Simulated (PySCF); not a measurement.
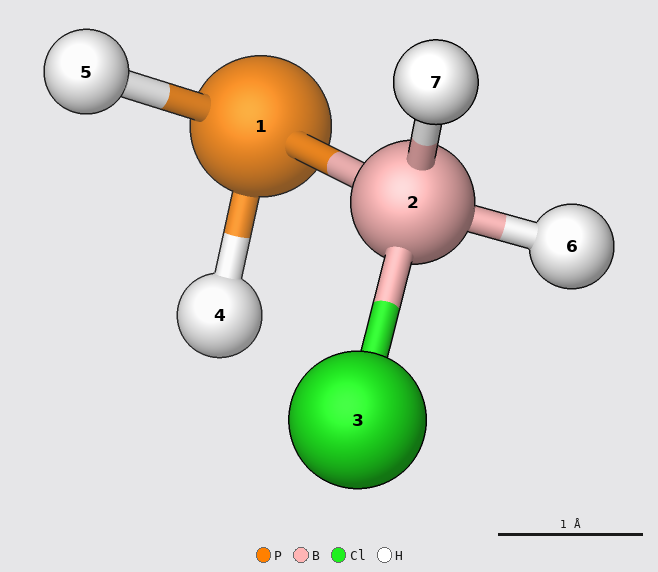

Atoms carry their numbers in the input. State: charge −1, singlet. Geometry: a distorted geometry made from a computed GFN2-xTB structure, not a minimum.

What are the angles B2–P1–H4, B2–P1–H5, H4–P1–H5, P1–B2–Cl3, P1–B2–H6, P1–B2–H7, Cl3–B2–H6, Cl3–B2–H7, H6–B2–H7?

```
    angle  degrees
 B2–P1–H4     88.6
 B2–P1–H5     95.4
 H4–P1–H5     98.5
P1–B2–Cl3    120.0
 P1–B2–H6    112.9
 P1–B2–H7    118.0
Cl3–B2–H6     94.7
Cl3–B2–H7    105.7
 H6–B2–H7    101.9
```

Timing: the PBE0/pcSseg-1 NMR shielding run behind this (7 atoms in its input) took 4.1 s on one thread (processor not recorded).
